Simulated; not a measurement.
**Run report: CO2, molecular dynamics (part 1 of 5)**

- system: CO2 (disordered cell, 36 atoms in the cell)
- method: DFT PBE, scalar-relativistic, plane waves, PAW, no spin polarisation

It belongs to a series of runs on one base structure; here: dynamics from the last frame of the run before. Figures and captions count atoms from 1; the log counts them from 0 in places.

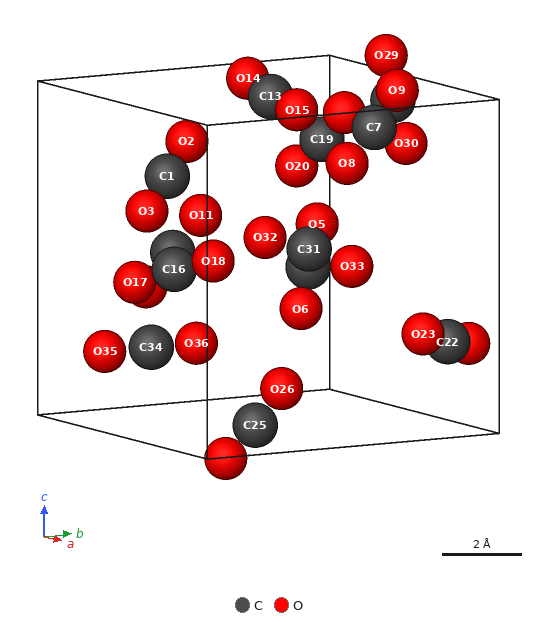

**Figure 1.** The starting structure (spheres-only view of the cell of the calculation, seen at an oblique angle; atoms are numbered from 1 in the order of the input).

**The input**
```yaml
crystal:
  lattice:
    - [8.588917, 0.0, 0.0]
    - [0.0, 8.588917, 0.0]
    - [0.0, 0.0, 8.588917]
  atoms:
    - { symbol: C, position: [0.33155991, 0.25152887, 0.739519] }
    - { symbol: O, position: [0.29349386, 0.34083864, 0.83177584] }
    - { symbol: O, position: [0.36831313, 0.16017128, 0.64702681] }
    - { symbol: C, position: [0.29202713, 0.75653162, 0.42386979] }
    - { symbol: O, position: [0.25874124, 0.80715906, 0.54427022] }
    - { symbol: O, position: [0.34392905, 0.70236721, 0.31017408] }
    - { symbol: C, position: [0.83839224, 0.66583654, 0.92074233] }
    - { symbol: O, position: [0.82833444, 0.57853692, 0.81835421] }
    - { symbol: O, position: [0.81835643, 0.75577927, 1.02214038] }
    - { symbol: C, position: [1.06598758, 0.42464605, 0.46266475] }
    - { symbol: O, position: [1.11828321, 0.48966938, 0.57562835] }
    - { symbol: O, position: [1.00230167, 0.36956553, 0.35561586] }
    - { symbol: C, position: [0.29815214, 0.62461209, 0.94517435] }
    - { symbol: O, position: [0.16759563, 0.62206716, 0.98271292] }
    - { symbol: O, position: [0.43161588, 0.63631966, 0.92216156] }
    - { symbol: C, position: [0.65206858, 0.08865552, 0.51567141] }
    - { symbol: O, position: [0.55425191, 0.01047343, 0.46983432] }
    - { symbol: O, position: [0.76799883, 0.15469295, 0.55082204] }
    - { symbol: C, position: [0.06990595, 0.93337263, 0.76285508] }
    - { symbol: O, position: [-0.02796734, 0.90381696, 0.67264019] }
    - { symbol: O, position: [0.16462491, 0.95480652, 0.85367879] }
    - { symbol: C, position: [-0.0955259, 0.87864256, 0.27154842] }
    - { symbol: O, position: [-0.03954243, 0.76136317, 0.31115962] }
    - { symbol: O, position: [-0.17099964, 0.99435583, 0.24756686] }
    - { symbol: C, position: [0.7022053, 0.33702702, 0.03635762] }
    - { symbol: O, position: [0.69721173, 0.43048585, 0.13819305] }
    - { symbol: O, position: [0.70340328, 0.23530919, -0.05535154] }
    - { symbol: C, position: [0.51176158, -0.08065558, -0.06070846] }
    - { symbol: O, position: [0.47069284, -0.07976449, 0.06811651] }
    - { symbol: O, position: [0.56623527, -0.0675011, -0.1836775] }
    - { symbol: C, position: [0.63447524, 0.56102679, 0.53778504] }
    - { symbol: O, position: [0.57257437, 0.44611747, 0.57299572] }
    - { symbol: O, position: [0.69745353, 0.67054118, 0.48572753] }
    - { symbol: C, position: [0.30575909, 0.21175242, 0.22703797] }
    - { symbol: O, position: [0.24661697, 0.08647263, 0.21628122] }
    - { symbol: O, position: [0.34357097, 0.34412254, 0.23375791] }
basis:
  ecutwfc: 420.0
kpoints:
  mp_grid: { grid: [1, 1, 1] }
hamiltonian:
  xc: pbe
scf:
  occupations: { method: fermi_dirac, width: 0.05 }
  lower_state_search: "off"
md:
  timestep: 1.5
  n_steps: 190
  ensemble: npt_langevin
  temperature: 500.0
  initial_velocities: maxwell_boltzmann
  seed: 529733
  friction: 0.01
  pressure: 0.0
  fix_cell: [shape]
```

Launched with:
```bash
dft run input.yaml --threads 1 --pin off --max-ram 3072MiB --backend cpu --events-out ev --progress --plain --runs-dir out
```

**The program's output**
```
Warning: md: disabling space-group detection — thermal motion breaks the input geometry's symmetry, so no spatial operation reduces the k-mesh or symmetrises the density; time reversal is kept, so that k and −k are solved as one point where they differ and the mesh holds both, and exact exchange and, on two spinor components, a DFT+U term hold to it where the run has them: on two components no moment then forms, and a state that bears one, which a typed moment (crystal.atoms[].spin; refused beside efield: under a hybrid functional) reaches, can lie lower, under hf by electronvolts; crystal.symmetry.detect: false (a key that needs symmetry detection or time reversal refuses this as the deck is read) with time_reversal: false beside it drops time reversal too
Engine: dft, aarch64-unknown-linux-gnu
Pseudopotentials: kind: paw
Pseudopotential: C, paw, valence charge 4, recommended cutoff 420 eV (normal), C.paw
Pseudopotential: O, paw, valence charge 6, recommended cutoff 420 eV (normal), O.paw
Functional definition: PBE
  parameter kappa = 0.804
  parameter beta = 0.06672455060314922
  exchange = pbe_x(kappa = kappa, mu = beta*pi^2/3)
  correlation = pbe_c(beta = beta)
Crystal: 36 atoms, lattice volume = 633.600 Å³
Basis set: ecut = 420 eV (smoothed over ±4.6 %; plane waves to 443.8 eV, density to 1775.3 eV), 13397 PW (Γ), exchange–correlation on 120×120×120 points (8 copies of the dense FFT grid, shifted against one another)
Bands: 132, of which v1, the nominal top of the filled ones, is band 96 counted from 1 (95 counted from 0)
Symmetry: 1 space group operations
k-points: 1
Non-local potential: C, projectors of the file, l = 0: 2, l = 1: 2, l = 2: 1
Non-local potential: O, projectors of the file, l = 0: 2, l = 1: 2, l = 2: 1
PAW form: soft (Blöchl's): semilocal exchange-correlation on the pseudo side does not see the compensation charge
PAW one-centre angular grid: C, 110 points (default); XC on 64 Gauss nodes
PAW one-centre angular grid: O, 110 points (default); XC on 64 Gauss nodes
Initial density: superposition of atomic densities (neutral atoms: chi_scale 0, normalization atom), corrected by the library's trained network
Initial wavefunctions: pseudopotential atomic-orbital guess
Functional: x = pbe(κ = 0.804, μ = 0.2195149727645171), c = pbe(β = 0.06672455060314922)
SCF iter   1: F=—  HF=-16616.907047 eV  |F-HF|=—  |Δ(HF+E_count)|=         —  Δρ=4.62e-3  dr2=1.22e-1  ethr=1.77e-3  ⟨swp⟩=6.0  Hψ=560  notcnv=0  defer=1
preconditioner: auto → Resta (q_TF=auto, 2.236 Å⁻¹)  ε∞=2.7  [insulator: Δε(μ)=6.011 eV  Ē_g=15.719 eV  σ=0.050 eV  W_gap=1.00  n_scr=122 (ndim 8)  ℏωp=20.4 eV  f_vac=0.308  D(μ)=0.00/eV (n_scr^D=0)  ε∞_Penn≈2.7]
SCF iter   2: F=—  HF=-16616.904133 eV  |F-HF|=—  |Δ(HF+E_count)|=   2.91e-3  Δρ=2.60e-3  dr2=2.92e-2  ethr=6.36e-5  ⟨swp⟩=2.0  Hψ=221  notcnv=0  defer=31
SCF iter   3: F=—  HF=-16616.903432 eV  |F-HF|=—  |Δ(HF+E_count)|=   7.01e-4  Δρ=1.27e-3  dr2=1.23e-2  ethr=1.52e-5  ⟨swp⟩=2.0  Hψ=198  notcnv=0  defer=31
SCF iter   4: F=—  HF=-16616.901847 eV  |F-HF|=—  |Δ(HF+E_count)|=   1.58e-3  Δρ=4.08e-4  dr2=1.53e-3  ethr=6.42e-6  ⟨swp⟩=2.0  Hψ=183  notcnv=0  defer=31
SCF iter   5: F=—  HF=-16616.901537 eV  |F-HF|=—  |Δ(HF+E_count)|=   3.11e-4  Δρ=3.16e-4  dr2=6.17e-4  ethr=7.98e-7  ⟨swp⟩=2.0  Hψ=195  notcnv=0  defer=31
SCF iter   6: F=—  HF=-16616.901415 eV  |F-HF|=—  |Δ(HF+E_count)|=   1.22e-4  Δρ=8.14e-5  dr2=3.95e-5  ethr=3.21e-7  ⟨swp⟩=2.0  Hψ=190  notcnv=0  defer=31
SCF iter   7: F=—  HF=-16616.901292 eV  |F-HF|=—  |Δ(HF+E_count)|=   1.23e-4  Δρ=5.95e-5  dr2=2.06e-5  ethr=2.06e-8  ⟨swp⟩=2.0  Hψ=191  notcnv=0  defer=31
SCF iter   8: F=—  HF=-16616.901137 eV  |F-HF|=—  |Δ(HF+E_count)|=   1.55e-4  Δρ=1.48e-5  dr2=1.42e-6  ethr=1.07e-8  ⟨swp⟩=2.0  Hψ=215  notcnv=0  defer=31
SCF iter   9: F=—  HF=-16616.901137 eV  |F-HF|=—  |Δ(HF+E_count)|=   6.98e-8  Δρ=5.63e-6  dr2=2.04e-7  ethr=7.42e-10  ⟨swp⟩=2.0  Hψ=193  notcnv=0  defer=31
SCF iter  10: F=—  HF=-16616.901137 eV  |F-HF|=—  |Δ(HF+E_count)|=   1.90e-8  Δρ=4.07e-6  dr2=9.68e-8  ethr=1.06e-10  ⟨swp⟩=2.0  Hψ=193  notcnv=0  defer=31
SCF iter  11: F=-16616.901137 eV  HF=-16616.901137 eV  |F-HF|=3.42e-9  |Δ(HF+E_count)|=   1.34e-8  Δρ=9.33e-7  dr2=5.58e-9  ethr=1.87e-11  ⟨swp⟩=2.0  Hψ=425  notcnv=0
SCF 1 converged in 11 iterations: F = -16616.901137 eV  dr2 = 5.58e-9
  greatest PAW one-centre occupation: 0.887 electrons in one spin orbital (limit 2), on the O atom at site 16 (counted from 0), in its partial waves of l = 0
md step     0: t =     0.00 fs  T =   486.1 K  F+E_penalty+E_count = -16616.90113736 eV  E_kin = 2.262050 eV  conserved = -16614.91705747 eV  P_inst = 1.6318 GPa  V = 633.6001 Å³  selection 1  (11 SCF iters)
Crystal: 36 atoms, lattice volume = 633.550 Å³
Initial density: handed on by an earlier stage of this run
Initial wavefunctions: those handed on with the density
iter 1 solved again at ethr=3.92e-5 eV; its pass at ethr=3.10e-3 eV (dr2=7.53e-2 eV) is discarded
SCF iter   1: F=—  HF=-16616.888392 eV  |F-HF|=—  |Δ(HF+E_count)|=         —  Δρ=5.20e-3  dr2=7.72e-2  ethr=3.92e-5  ⟨swp⟩=4.0  Hψ=663  notcnv=0
preconditioner: auto → Resta (q_TF=auto, 2.236 Å⁻¹)  ε∞=2.7  [insulator: Δε(μ)=5.903 eV  Ē_g=15.705 eV  σ=0.050 eV  W_gap=1.00  n_scr=122 (ndim 8)  ℏωp=20.4 eV  f_vac=0.305  D(μ)=0.00/eV (n_scr^D=0)  ε∞_Penn≈2.7]
SCF iter   2: F=—  HF=-16616.865871 eV  |F-HF|=—  |Δ(HF+E_count)|=   2.25e-2  Δρ=2.25e-3  dr2=1.65e-2  ethr=3.92e-5  ⟨swp⟩=2.0  Hψ=261  notcnv=0
SCF iter   3: F=—  HF=-16616.862443 eV  |F-HF|=—  |Δ(HF+E_count)|=   3.43e-3  Δρ=1.20e-3  dr2=7.32e-3  ethr=8.59e-6  ⟨swp⟩=2.0  Hψ=220  notcnv=0
SCF iter   4: F=—  HF=-16616.860989 eV  |F-HF|=—  |Δ(HF+E_count)|=   1.45e-3  Δρ=1.96e-4  dr2=3.67e-4  ethr=3.81e-6  ⟨swp⟩=2.0  Hψ=219  notcnv=0
SCF iter   5: F=—  HF=-16616.860991 eV  |F-HF|=—  |Δ(HF+E_count)|=   1.94e-6  Δρ=1.34e-4  dr2=9.75e-5  ethr=1.91e-7  ⟨swp⟩=2.0  Hψ=208  notcnv=0
SCF iter   6: F=—  HF=-16616.860840 eV  |F-HF|=—  |Δ(HF+E_count)|=   1.51e-4  Δρ=3.75e-5  dr2=7.88e-6  ethr=5.08e-8  ⟨swp⟩=2.0  Hψ=204  notcnv=0
SCF iter   7: F=—  HF=-16616.860724 eV  |F-HF|=—  |Δ(HF+E_count)|=   1.16e-4  Δρ=2.61e-5  dr2=3.89e-6  ethr=4.10e-9  ⟨swp⟩=2.0  Hψ=227  notcnv=0
SCF iter   8: F=—  HF=-16616.860723 eV  |F-HF|=—  |Δ(HF+E_count)|=   6.54e-7  Δρ=5.74e-6  dr2=1.85e-7  ethr=2.03e-9  ⟨swp⟩=2.0  Hψ=210  notcnv=0
SCF iter   9: F=-16616.860723 eV  HF=-16616.860723 eV  |F-HF|=2.17e-8  |Δ(HF+E_count)|=   3.03e-8  Δρ=2.36e-6  dr2=3.43e-8  ethr=1.87e-11  ⟨swp⟩=5.0  Hψ=425  notcnv=0
SCF 2 converged in 9 iterations: F = -16616.860723 eV  dr2 = 3.43e-8
  greatest PAW one-centre occupation: 0.888 electrons in one spin orbital (limit 2), on the O atom at site 11 (counted from 0), in its partial waves of l = 0
md step     1: t =     1.50 fs  T =   480.9 K  F+E_penalty+E_count = -16616.86072324 eV  E_kin = 2.237576 eV  conserved = -16614.90237461 eV  P_inst = 1.4718 GPa  V = 633.5499 Å³  selection 1  (9 SCF iters)
[... from here on the SCF iterations and repeated set-up lines of each step are left out, up to the last step ...]
md step     2: t =     3.00 fs  T =   477.8 K  F+E_penalty+E_count = -16616.78035201 eV  E_kin = 2.223582 eV  conserved = -16614.89115242 eV  P_inst = 1.3243 GPa  V = 633.5176 Å³  selection 1  (9 SCF iters)
md step     3: t =     4.50 fs  T =   502.5 K  F+E_penalty+E_count = -16616.84555190 eV  E_kin = 2.338087 eV  conserved = -16614.89861989 eV  P_inst = 1.0495 GPa  V = 633.5998 Å³  selection 1  (9 SCF iters)
md step     4: t =     6.00 fs  T =   481.8 K  F+E_penalty+E_count = -16616.94047368 eV  E_kin = 2.242180 eV  conserved = -16614.90769263 eV  P_inst = 0.6617 GPa  V = 633.6544 Å³  selection 1  (10 SCF iters)
md step     5: t =     7.50 fs  T =   459.3 K  F+E_penalty+E_count = -16616.87748602 eV  E_kin = 2.137178 eV  conserved = -16614.90793292 eV  P_inst = 0.4504 GPa  V = 633.6070 Å³  selection 1  (8 SCF iters)
md step     6: t =     9.00 fs  T =   439.4 K  F+E_penalty+E_count = -16616.69331312 eV  E_kin = 2.044652 eV  conserved = -16614.89072478 eV  P_inst = 0.5055 GPa  V = 633.5684 Å³  selection 1  (9 SCF iters)
md step     7: t =    10.50 fs  T =   439.2 K  F+E_penalty+E_count = -16616.61319822 eV  E_kin = 2.043728 eV  conserved = -16614.88493196 eV  P_inst = 0.6308 GPa  V = 633.6202 Å³  selection 1  (9 SCF iters)
md step     8: t =    12.00 fs  T =   455.2 K  F+E_penalty+E_count = -16616.71887395 eV  E_kin = 2.118202 eV  conserved = -16614.90135219 eV  P_inst = 0.7767 GPa  V = 633.7095 Å³  selection 1  (8 SCF iters)
md step     9: t =    13.50 fs  T =   488.9 K  F+E_penalty+E_count = -16616.80206493 eV  E_kin = 2.274999 eV  conserved = -16614.91052468 eV  P_inst = 1.1048 GPa  V = 633.8454 Å³  selection 1  (9 SCF iters)
md step    10: t =    15.00 fs  T =   466.2 K  F+E_penalty+E_count = -16616.72494485 eV  E_kin = 2.169561 eV  conserved = -16614.90192484 eV  P_inst = 1.5637 GPa  V = 634.0845 Å³  selection 1  (9 SCF iters)
md step    11: t =    16.50 fs  T =   442.7 K  F+E_penalty+E_count = -16616.63424209 eV  E_kin = 2.060091 eV  conserved = -16614.89513542 eV  P_inst = 2.0130 GPa  V = 634.3635 Å³  selection 1  (8 SCF iters)
md step    12: t =    18.00 fs  T =   451.1 K  F+E_penalty+E_count = -16616.64473646 eV  E_kin = 2.099192 eV  conserved = -16614.89986247 eV  P_inst = 2.3114 GPa  V = 634.6690 Å³  selection 1  (8 SCF iters)
md step    13: t =    19.50 fs  T =   445.9 K  F+E_penalty+E_count = -16616.66993217 eV  E_kin = 2.075156 eV  conserved = -16614.90454761 eV  P_inst = 2.4756 GPa  V = 635.0581 Å³  selection 1  (9 SCF iters)
md step    14: t =    21.00 fs  T =   459.0 K  F+E_penalty+E_count = -16616.62703145 eV  E_kin = 2.135689 eV  conserved = -16614.90514972 eV  P_inst = 2.5002 GPa  V = 635.5095 Å³  selection 1  (9 SCF iters)
md step    15: t =    22.50 fs  T =   444.4 K  F+E_penalty+E_count = -16616.58167630 eV  E_kin = 2.067822 eV  conserved = -16614.89297444 eV  P_inst = 2.2765 GPa  V = 635.9777 Å³  selection 1  (8 SCF iters)
md step    16: t =    24.00 fs  T =   466.4 K  F+E_penalty+E_count = -16616.71091030 eV  E_kin = 2.170151 eV  conserved = -16614.89240920 eV  P_inst = 1.8839 GPa  V = 636.5140 Å³  selection 1  (8 SCF iters)
md step    17: t =    25.50 fs  T =   537.7 K  F+E_penalty+E_count = -16616.98637384 eV  E_kin = 2.502186 eV  conserved = -16614.90839601 eV  P_inst = 1.3673 GPa  V = 637.2187 Å³  selection 1  (8 SCF iters)
md step    18: t =    27.00 fs  T =   572.1 K  F+E_penalty+E_count = -16617.15516540 eV  E_kin = 2.662279 eV  conserved = -16614.92240400 eV  P_inst = 0.8450 GPa  V = 638.0503 Å³  selection 1  (8 SCF iters)
md step    19: t =    28.50 fs  T =   553.3 K  F+E_penalty+E_count = -16617.05480012 eV  E_kin = 2.574647 eV  conserved = -16614.91267710 eV  P_inst = 0.5412 GPa  V = 638.7892 Å³  selection 1  (8 SCF iters)
md step    20: t =    30.00 fs  T =   527.1 K  F+E_penalty+E_count = -16616.82778569 eV  E_kin = 2.452629 eV  conserved = -16614.89800097 eV  P_inst = 0.4176 GPa  V = 639.4080 Å³  selection 1  (10 SCF iters)
md step    21: t =    31.50 fs  T =   494.2 K  F+E_penalty+E_count = -16616.72711896 eV  E_kin = 2.299856 eV  conserved = -16614.89301327 eV  P_inst = 0.3401 GPa  V = 640.0427 Å³  selection 1  (8 SCF iters)
md step    22: t =    33.00 fs  T =   513.7 K  F+E_penalty+E_count = -16616.79378777 eV  E_kin = 2.390214 eV  conserved = -16614.90776042 eV  P_inst = 0.3462 GPa  V = 640.7760 Å³  selection 1  (8 SCF iters)
md step    23: t =    34.50 fs  T =   538.1 K  F+E_penalty+E_count = -16616.81560131 eV  E_kin = 2.504161 eV  conserved = -16614.92174246 eV  P_inst = 0.4958 GPa  V = 641.5888 Å³  selection 1  (8 SCF iters)
md step    24: t =    36.00 fs  T =   538.1 K  F+E_penalty+E_count = -16616.64072314 eV  E_kin = 2.503762 eV  conserved = -16614.91519414 eV  P_inst = 0.8771 GPa  V = 642.4085 Å³  selection 1  (8 SCF iters)
md step    25: t =    37.50 fs  T =   503.1 K  F+E_penalty+E_count = -16616.49654407 eV  E_kin = 2.341253 eV  conserved = -16614.89185145 eV  P_inst = 1.2849 GPa  V = 643.1991 Å³  selection 1  (8 SCF iters)
md step    26: t =    39.00 fs  T =   562.6 K  F+E_penalty+E_count = -16616.70652653 eV  E_kin = 2.617831 eV  conserved = -16614.90837404 eV  P_inst = 1.5781 GPa  V = 643.9834 Å³  selection 1  (9 SCF iters)
md step    27: t =    40.50 fs  T =   629.9 K  F+E_penalty+E_count = -16616.99771013 eV  E_kin = 2.930967 eV  conserved = -16614.94078374 eV  P_inst = 1.8027 GPa  V = 644.8037 Å³  selection 1  (8 SCF iters)
md step    28: t =    42.00 fs  T =   616.0 K  F+E_penalty+E_count = -16616.95521020 eV  E_kin = 2.866409 eV  conserved = -16614.93412776 eV  P_inst = 2.0947 GPa  V = 645.7479 Å³  selection 1  (8 SCF iters)
md step    29: t =    43.50 fs  T =   537.8 K  F+E_penalty+E_count = -16616.65309765 eV  E_kin = 2.502541 eV  conserved = -16614.90741200 eV  P_inst = 2.4293 GPa  V = 646.8420 Å³  selection 1  (8 SCF iters)
md step    30: t =    45.00 fs  T =   484.8 K  F+E_penalty+E_count = -16616.45801438 eV  E_kin = 2.255964 eV  conserved = -16614.89163323 eV  P_inst = 2.6887 GPa  V = 647.9719 Å³  selection 1  (9 SCF iters)
md step    31: t =    46.50 fs  T =   523.4 K  F+E_penalty+E_count = -16616.57228228 eV  E_kin = 2.435586 eV  conserved = -16614.90511803 eV  P_inst = 2.7561 GPa  V = 649.1798 Å³  selection 1  (9 SCF iters)
md step    32: t =    48.00 fs  T =   571.0 K  F+E_penalty+E_count = -16616.81158389 eV  E_kin = 2.657071 eV  conserved = -16614.92121072 eV  P_inst = 2.4979 GPa  V = 650.6492 Å³  selection 1  (8 SCF iters)
md step    33: t =    49.50 fs  T =   590.1 K  F+E_penalty+E_count = -16616.89658340 eV  E_kin = 2.746099 eV  conserved = -16614.91828218 eV  P_inst = 2.0491 GPa  V = 652.3078 Å³  selection 1  (8 SCF iters)
md step    34: t =    51.00 fs  T =   560.6 K  F+E_penalty+E_count = -16616.81812634 eV  E_kin = 2.608516 eV  conserved = -16614.90432184 eV  P_inst = 1.4980 GPa  V = 654.1349 Å³  selection 1  (9 SCF iters)
md step    35: t =    52.50 fs  T =   534.6 K  F+E_penalty+E_count = -16616.80583777 eV  E_kin = 2.487898 eV  conserved = -16614.89948909 eV  P_inst = 0.7908 GPa  V = 656.1792 Å³  selection 1  (8 SCF iters)
md step    36: t =    54.00 fs  T =   562.4 K  F+E_penalty+E_count = -16616.93567723 eV  E_kin = 2.617142 eV  conserved = -16614.91406930 eV  P_inst = 0.0918 GPa  V = 658.3557 Å³  selection 1  (8 SCF iters)
md step    37: t =    55.50 fs  T =   556.0 K  F+E_penalty+E_count = -16617.00746314 eV  E_kin = 2.587372 eV  conserved = -16614.92618083 eV  P_inst = -0.3472 GPa  V = 660.4463 Å³  selection 1  (8 SCF iters)
md step    38: t =    57.00 fs  T =   477.4 K  F+E_penalty+E_count = -16616.85444298 eV  E_kin = 2.221495 eV  conserved = -16614.91558625 eV  P_inst = -0.4111 GPa  V = 662.4244 Å³  selection 1  (9 SCF iters)
```

Run time: the PBE dynamics run behind this (36 atoms in its input) needed 23 min on one thread of Arm Neoverse V2, with a peak memory of 0.83 GiB. The host was shared with other jobs. The program was a development build.
